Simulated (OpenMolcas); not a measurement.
**A workflow on B2 (SMILES B#B)**

We compute a series of 8 runs (ROHF/3-21G, CASSCF(6,8)/3-21G, CASPT2(6,8)/3-21G, CASPT2[IPEA 0](6,8)/3-21G, SC-NEVPT2(6,8)/3-21G, PC-NEVPT2(6,8)/3-21G, MC-PDFT[tPBE](6,8)/3-21G) of B2. 

Program for the calculation: OpenMolcas 26.06.

## Step 1: Starting point

The species is B2 (2 atoms), meant as a triplet with charge 0. SMILES: `B#B`. Geometry: relaxed at GFN2-xTB.

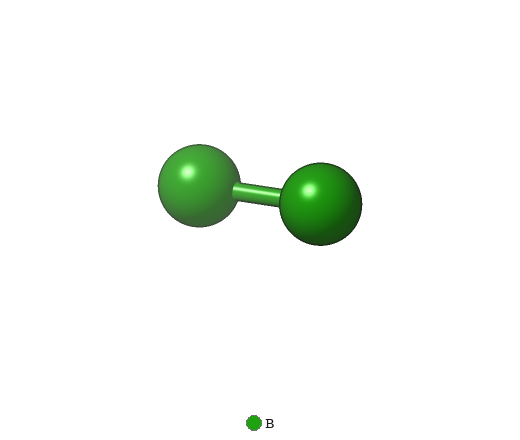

Viewed from a chosen angle; boron green.

## Step 2: The energy at ROHF/3-21G (run 1)

The input, coord.xyz:

```xyz
2

B      0.000000     0.000000     0.000000
B      0.000000     0.000000     1.405120
```

The input, step1.inp:

```
&gateway
 baslib
 $CurrDir
 coord
 coord.xyz
 basis
 3-21G
 group
 NoSym

&seward

&scf
 uhf
 spin
 3
 prorbitals
 1 1

&rasscf
 fileorb
 $Project.UnaOrb
 spin
 3
 nactel
 2 0 0
 inactive
 4
 ras2
 2
 outorbitals
 Canonical
 orblisting
 Nothing
```

The basis set 3-21G is read from a file made from the Basis Set Exchange's data (not shown).

The run is started by

```sh
$ export MOLCAS_MEM=1860
$ pymolcas step1.inp > step1.log
```

The log of the run (excerpt; [...] marks lines left out):

```text
--- Start Module: gateway ---
[...]
--- Stop Module: gateway /rc=_RC_ALL_IS_WELL_ ---
[...]
      Basis functions           18
[...]
--- Start Module: scf ---
[...]
       Convergence after  13 Iterations
[...]
::    Total SCF energy                                -48.7661222863
[...]
      Total spin, S                                     1.0044341654
[...]
--- Stop Module: scf /rc=_RC_ALL_IS_WELL_ ---
--- Start Module: rasscf ---
[...]
      Number of active orbitals                  2
[...]
      Spin quantum number                      1.0
[...]
      Active orbitals                            2
[...]
      Number of CSFs                             1
[...]
      Number of root(s) required                 1
[...]
      Convergence after  7 iterations
[...]
      printout of CI-coefficients larger than  0.05 for root  1
      energy=     -48.763448
      conf/sym  11     Coeff  Weight
             1  uu   1.00000 1.00000
      Natural orbitals and occupation numbers for root  1
      sym 1:   1.000000   1.000000
      ************************************************************************************************************************
      *                                                    Final results                                                     *
[...]
::    RASSCF root number  1 Total energy:    -48.76344766
[...]
      Total electronic charge=   10.000000
      Total            charge=   -0.000000
[...]
      Dipole Moment (debye):
      Origin of the operator (angstrom)=    0.0000    0.0000    0.7026
                   X=  4.1640E-14               Y=  3.9219E-14               Z=  5.3612E-13           Total=  5.3916E-13
      Quadrupole Moment (debye*angstrom):
[...]
--- Stop Module: rasscf /rc=_RC_ALL_IS_WELL_ ---
[...]
```

It took 3.3 s on 1 thread of Intel Xeon Platinum 8259CL at 2.50GHz (Skylake/Cascade Lake), shared host; peak memory 0.37 GiB.

## Step 3: The energy at CASSCF(6,8)/3-21G (run 2)

coord.xyz is that of step 2.

The input, step2.input:

```
>>> EXPORT MOLCAS_PRINT=2

&GATEWAY
 BASLIB=$CurrDir
 COORD=coord.xyz
 BASIS=3-21G
 GROUP=NoSym

&SEWARD

&RASSCF
 FILEORB=$CurrDir/step1.RasOrb
 SPIN=3
 NACTEL=6 0 0
 INACTIVE=2
 RAS2=8
 ORBLISTING=Nothing
```

The basis set 3-21G is read from a file made from the Basis Set Exchange's data (not shown).

The run is started by

```sh
$ export MOLCAS_MEM=1860
$ pymolcas step2.input > step2.log
```

The log of the run (excerpt; [...] marks lines left out):

```text
--- Start Module: gateway ---
[...]
--- Stop Module: gateway /rc=_RC_ALL_IS_WELL_ ---
--- Start Module: seward ---
[...]
      Basis functions           18
--- Stop Module: seward /rc=_RC_ALL_IS_WELL_ ---
--- Start Module: rasscf ---
[...]
      Number of active orbitals                  8
[...]
      Spin quantum number                      1.0
[...]
      Active orbitals                            8
[...]
      Number of CSFs                          1512
[...]
      Number of root(s) required                 1
[...]
      Convergence after  9 iterations
[...]
      printout of CI-coefficients larger than  0.05 for root  1
      energy=     -48.900341
      conf/sym  11111111     Coeff  Weight
             1  22uu0000  -0.86924 0.75558
            36  ud2u0u00   0.07132 0.00509
            69  udu200u0   0.07132 0.00509
            89  22000uu0   0.06699 0.00449
           227  2uu0d0u0   0.08376 0.00702
           229  2uu0u0d0   0.10670 0.01139
[...]
      Natural orbitals and occupation numbers for root  1
      sym 1:   1.970801   1.591892   0.973204   0.973204   0.385652   0.046850   0.046850   0.011548
      ************************************************************************************************************************
      *                                                    Final results                                                     *
[...]
::    RASSCF root number  1 Total energy:    -48.90034129
[...]
      Total electronic charge=   10.000000
      Total            charge=   -0.000000
[...]
      Dipole Moment (debye):
      Origin of the operator (angstrom)=    0.0000    0.0000    0.7026
                   X=  6.2652E-15               Y=  7.0176E-15               Z=  2.2575E-14           Total=  2.4457E-14
      Quadrupole Moment (debye*angstrom):
[...]
--- Stop Module: rasscf /rc=_RC_ALL_IS_WELL_ ---
[...]
```

It took 2.9 s on 1 thread of Intel Xeon Platinum 8259CL at 2.50GHz (Skylake/Cascade Lake), shared host; peak memory 0.37 GiB.

Runs 3 to 7 aren't shown in full; the table further down has their settings and results.

## Step 4: The excited states at CASPT2(6,8)/3-21G (run 8)

coord.xyz is that of step 3.

The input, step8.input:

```
&gateway
 baslib=$CurrDir
 coord=coord.xyz
 basis=3-21G
 group=NoSym

&seward

&rasscf
 fileorb=$CurrDir/step2.RasOrb
 spin=3
 nactel=6 0 0
 inactive=2
 ras2=8
 ciroot=4 4 1
 orblisting=Nothing

&caspt2
 xmultistate=all
 imaginary=0.2
 frozen=2

&rassi
 nrofjobiphs=1 all
 iphnames
 JOBMIX
 ejob
```

The basis set 3-21G is read from a file made from the Basis Set Exchange's data (not shown).

The run is started by

```sh
$ export MOLCAS_MEM=1860
$ pymolcas step8.input > step8.log
```

The log of the run:

```text
--- Start Module: gateway ---

                                              &GATEWAY

                       available to each process: 1.9 GB of memory, 1 thread

 Basis Set     1 Label: B.3-21G
 Basis set is read from library:.
 basistype.tbl is not found

++    Symmetry information:
      ---------------------

                    Character Table for C1

                             E
                    a        1  x, y, xy, Rz, z, xz, Ry, yz, Rx, I
--

++    Basis set information:
      ----------------------

      Basis set label: B.3-21G.........

      Electronic valence basis set:
      ------------------
      Associated Effective Charge   5.000000 au
      Associated Actual Charge      5.000000 au
      Nuclear Model: Point charge

      Shell  nPrim  nBasis  Cartesian Spherical Contaminant
         s       6       3        X
         p       3       2        X
--

++    Molecular structure info:
      -------------------------

                    ************************************************
                    **** Cartesian Coordinates / bohr, angstrom ****
                    ************************************************

     Center  Label                x              y              z                     x              y              z
        1      B1               0.000000       0.000000       0.000000              0.000000       0.000000       0.000000
        2      B2               0.000000       0.000000       2.655292              0.000000       0.000000       1.405120
--

            Nuclear Potential Energy              9.41516046 au

--- Stop Module: gateway /rc=_RC_ALL_IS_WELL_ ---

--- Start Module: seward ---

                                              &SEWARD

                       available to each process: 1.9 GB of memory, 1 thread

               SEWARD will generate:
                  Multipole Moment integrals up to order  2
                  Kinetic Energy integrals
                  Nuclear Attraction integrals (point charge)
                  One-Electron Hamiltonian integrals
                  Velocity integrals
                  Orbital angular momentum around (  0.0000   0.0000   1.3276 )
                  Velocity quadrupole around (  0.0000   0.0000   1.3276 )
                  Two-Electron Repulsion integrals

                   Integrals are discarded if absolute value <: 1.00E-14
                   Integral cutoff threshold is set to       <: 1.00E-16

            Nuclear Potential Energy              9.41516046 au

      Basis set specifications :
      Symmetry species         a
      Basis functions           18

--- Stop Module: seward /rc=_RC_ALL_IS_WELL_ ---

--- Start Module: rasscf ---

                                              &RASSCF

                       available to each process: 1.9 GB of memory, 1 thread

      Header of the ONEINT file:
      --------------------------

      OrdInt status: non-squared

      Cartesian coordinates in angstrom:
      -----------------------------------------------------
      No.  Label        X            Y            Z
      -----------------------------------------------------
       1   B1         0.00000000   0.00000000   0.00000000
       2   B2         0.00000000   0.00000000   1.40512000
      -----------------------------------------------------
      Nuclear repulsion energy =    9.41516046

++    Wave function specifications:
      -----------------------------

      Number of closed shell electrons           4
      Number of electrons in active shells       6
      Max number of holes in RAS1 space          0
      Max nr of electrons in RAS3 space          0
      Number of inactive orbitals                2
      Number of active orbitals                  8
      Number of secondary orbitals               8
      Spin quantum number                      1.0
      State symmetry                             1
--

++    Orbital specifications:
      -----------------------

      Symmetry species                           1
                                                 a
      Frozen orbitals                            0
      Inactive orbitals                          2
      Active orbitals                            8
      RAS1 orbitals                              0
      RAS2 orbitals                              8
      RAS3 orbitals                              0
      Secondary orbitals                         8
      Deleted orbitals                           0
      Number of basis functions                 18
--

++    CI expansion specifications:
      ----------------------------

      Number of CSFs                          1512
      Number of determinants                  1960
      Number of root(s) required                 4
      Root chosen for geometry opt.              4
      CI roots used                              1     2     3     4
      weights                                0.250 0.250 0.250 0.250
      highest root included in the CI            4
      max. size of the explicit Hamiltonian    200
--

++    Optimization specifications:
      ----------------------------

      RASSCF algorithm: Conventional
      Maximum number of macro iterations       200
      Maximum number of SX iterations          100
      Threshold for RASSCF energy            1.000E-08
      Threshold for max MO rotation          1.000E-01
      Threshold for max BLB element          1.000E-04
      Level shift parameter                  5.000E-01
      Make Quasi-Newton update
--

      The MO-coefficients are taken from the file:
      step2.RasOrb
      Title: RASSCF average (pseudo-natural) orbitals

      Total molecular charge    0.00

[... 4 lines left out ...]
                                         RASSCF iterations: Energy and convergence statistics
[... 19 lines left out ...]
      Note: transformation to natural orbitals
[... 3 lines left out ...]
      energy=     -48.899484
[... 7 lines left out ...]
      printout of CI-coefficients larger than  0.05 for root  2
[... 1 line left out ...]
      conf/sym  11111111     Coeff  Weight
[... 7 lines left out ...]
      energy=     -48.845654
[... 7 lines left out ...]
      printout of CI-coefficients larger than  0.05 for root  4
[... 1 line left out ...]
      conf/sym  11111111     Coeff  Weight
[... 9 lines left out ...]
      Natural orbitals and occupation numbers for root  2
[... 5 lines left out ...]
      Natural orbitals and occupation numbers for root  4
[... 6 lines left out ...]
++    Final optimization conditions:
[... 13 lines left out ...]
      Final state energy(ies):
[... 3 lines left out ...]
::    RASSCF root number  2 Total energy:    -48.84565401
[... 1 line left out ...]
::    RASSCF root number  4 Total energy:    -48.84121736
[... 29 lines left out ...]
      Dipole Moment (debye):
[... 55 lines left out ...]
      Dipole Moment (debye):
[... 55 lines left out ...]
      Dipole Moment (debye):
[... 55 lines left out ...]
      Dipole Moment (debye):
[... 28 lines left out ...]
      Natural orbitals for root   2 are written to the RASORB.2 file
[... 1 line left out ...]
      Natural orbitals for root   4 are written to the RASORB.4 file
[... 1 line left out ...]
      Spin density orbitals for root   2 are written to the SPDORB.2 file
[... 1 line left out ...]
      Spin density orbitals for root   4 are written to the SPDORB.4 file
[... 57 lines left out ...]
      Imaginary shift                            0.20
[... 59 lines left out ...]
  FINAL CASPT2 RESULT:
[... 5 lines left out ...]
      Total energy:             -48.9207277730
[... 17 lines left out ...]
 Compute H0 matrices for state    2
[... 26 lines left out ...]
      Reference energy:         -48.8456540099
[... 5 lines left out ...]
      Reference weight:           0.98957
[... 40 lines left out ...]
  FINAL CASPT2 RESULT:
[... 5 lines left out ...]
      Total energy:             -48.8652750808
[... 17 lines left out ...]
 Compute H0 matrices for state    4
[... 27 lines left out ...]
      Reference energy:         -48.8412173638
[... 5 lines left out ...]
      Reference weight:           0.98800
[... 40 lines left out ...]
::    XMS-CASPT2 Root  2     Total energy:    -48.86527508
[... 1 line left out ...]
::    XMS-CASPT2 Root  4     Total energy:    -48.86271454
[... 40 lines left out ...]
        Conf  SGUGA info        Occupation    Coefficient         Weight
[... 25 lines left out ...]
        Conf  SGUGA info        Occupation    Coefficient         Weight
[... 6 lines left out ...]
--

--- Stop Module: caspt2 /rc=_RC_ALL_IS_WELL_ ---
--- Module caspt2 spent 3 seconds ---

--- Start Module: rassi ---

                                               &RASSI

                       available to each process: 1.9 GB of memory, 1 thread

      ********************************************************************************
      *                             General data section                             *
      ********************************************************************************

   Specific data for JOBIPH file JOBMIX
   -------------------------------------

   Header from SEWARD:

   CASSCF title (first line only):
       (No title given)

  STATE IRREP:                1
  SPIN MULTIPLICITY:          3
  ACTIVE ELECTRONS:           6
  MAX RAS1 HOLES:             0
  MAX RAS3 ELECTRONS:         0
  NR OF CONFIG:            1512
 ###############################################################################
 ###    WARNING: EJOB used when HEFF is available, possible                  ###
 ###    extra interaction between states is ignored!                         ###
 ###############################################################################

   The following data are common to all the states:
   ------------------------------------------------
   (note: frozen counts as inactive, deleted as secondary)

      Nr of irreps: 1

                 Total     No./Irrep
      Irrep                  1
                             a

      INACTIVE       2       2
      ACTIVE         8       8
      SECONDARY      8       8
      BASIS         18      18

      RAS1           0       0
      RAS2           8       8
      RAS3           0       0

        MATRIX ELEMENTS WILL BE COMPUTED FOR THE FOLLOWING ONE-ELECTRON OPERATORS, UNLESS ZERO BY SYMMETRY.
   (Herm=Hermitian, Anti=Antihermitian, Sing=Singlet operator, Trip=Triplet operator)
     MLTPL  0   1 (HERMSING)     MLTPL  1   1 (HERMSING)     MLTPL  1   2 (HERMSING)
     MLTPL  1   3 (HERMSING)     MLTPL  2   1 (HERMSING)     MLTPL  2   2 (HERMSING)
     MLTPL  2   3 (HERMSING)     MLTPL  2   4 (HERMSING)     MLTPL  2   5 (HERMSING)
     MLTPL  2   6 (HERMSING)     VELOCITY   1 (ANTISING)     VELOCITY   2 (ANTISING)
     VELOCITY   3 (ANTISING)     ANGMOM     1 (ANTISING)     ANGMOM     2 (ANTISING)
     ANGMOM     3 (ANTISING)     MLTPV  2   1 (ANTISING)     MLTPV  2   2 (ANTISING)
     MLTPV  2   3 (ANTISING)     MLTPV  2   4 (ANTISING)     MLTPV  2   5 (ANTISING)
     MLTPV  2   6 (ANTISING)

       EIGENSTATES OF A SPIN-FREE HAMILTONIAN WILL BE COMPUTED BASED ON:

  a Hamiltonian matrix assumed to be diagonal with energies read from the wavefunction file(s).

  Nr of states:                    4

   State:        1   2   3   4
  JobIph:        1   1   1   1
 Root nr:        1   2   3   4

  HAMILTONIAN MATRIX FOR THE ORIGINAL STATES:

  Diagonal, with energies
    -48.92072777    -48.86527508    -48.86525394    -48.86271454

      OVERLAP MATRIX FOR THE ORIGINAL STATES:

  Diagonal, with elements
      1.00000000      1.00000000      1.00000000      1.00000000

::    RASSI State    1     Total energy:     -48.92072777301649
::    RASSI State    2     Total energy:     -48.86527508089689
::    RASSI State    3     Total energy:     -48.86525393764491
::    RASSI State    4     Total energy:     -48.86271453739020

      ****************************************************************************************************
      *                                         Spin-free section                                        *
      *                 Note: index according to input order, order according to energy.                 *
      ****************************************************************************************************

  SPIN-FREE ENERGIES:
  (Shifted by EMIN (a.u.) =        -48.9207277730)

 SF State       Relative EMIN(au)   Rel lowest level(eV)    D:o, cm**(-1)      Abs_M

     1             0.0000000000        0.0000000000              0.0000         0.0
     2             0.0554526921        1.5089446236          12170.4592         2.0
     3             0.0554738354        1.5095199608          12175.0996         2.0
     4             0.0580132356        1.5786205620          12732.4335         0.0

++ Dipole transition strengths (spin-free states):
   -----------------------------------------------
     for osc. strength at least  1.00000000E-05

      From   To        Osc. strength     Einstein coefficients Ax, Ay, Az (sec-1)    Total A (sec-1)
     -----------------------------------------------------------------------------------------------
         2    4       1.01000439E-04  1.12858987E+01  9.99051686E+00  2.06815879E-27  2.12764155E+01
         3    4       1.00345116E-04  9.76200104E+00  1.10287146E+01  8.21714430E-28  2.07907157E+01
     -----------------------------------------------------------------------------------------------
--

++ Velocity transition strengths (spin-free states):
   -------------------------------------------------
     for osc. strength at least  1.00000000E-05

      From   To        Osc. strength     Einstein coefficients Ax, Ay, Az (sec-1)    Total A (sec-1)
     -----------------------------------------------------------------------------------------------
         2    4       1.13912122E-01  1.27289775E+04  1.12673702E+04  3.54340534E-24  2.39963476E+04
         3    4       1.14789739E-01  1.11675532E+04  1.26159744E+04  3.76502975E-24  2.37835276E+04
     -----------------------------------------------------------------------------------------------
--

++ Length and velocity gauge comparison (spin-free states):
   --------------------------------------------------------

 --------------------------------------------------
 A comparison between the dipole oscillator strengths in
 length and velocity gauge will be performed

     All dipole oscillator differences above the tolerance of   1.00000000E-01  will be printed

 Due to basis set deficiency these oscillator may be problematic

 The tolerance is defined as ABS(1-O_l/O_v)
 O_l : dipole oscillator strength in length gauge
 O_p : dipole oscillator strength in velocity gauge
 --------------------------------------------------

  Problematic transitions have been found

      From   To       Difference (%) Osc. st. (len.) Osc. st. (vel.)
     ---------------------------------------------------------------
         2    4            99.911335  1.01000439E-04  1.13912122E-01
         3    4            99.912584  1.00345116E-04  1.14789739E-01
     ---------------------------------------------------------------

 Number of problematic transitions =                     2

--

 Electric-dipole - electric-octupole not included
 Electric-dipole - magnetic-quadrupole not included

      ****************************************************************************************************
      *                                    Special properties section                                    *
      ****************************************************************************************************

--- Stop Module: rassi /rc=_RC_ALL_IS_WELL_ ---

.##################.
.# Happy landing! #.
.##################.

    Timing: Wall=6.16 User=5.48 System=0.66
```

Run time: 6.6 s. Hardware: 1 thread of Intel Xeon Platinum 8259CL at 2.50GHz (Skylake/Cascade Lake), shared host; peak memory 0.37 GiB.

The roots found:

```
excited state  energy (eV)  strength
            1        1.509    0.0000
            2        1.510    0.0000
            3        1.579    0.0000
```

(Part 1 of 2 ends here.)
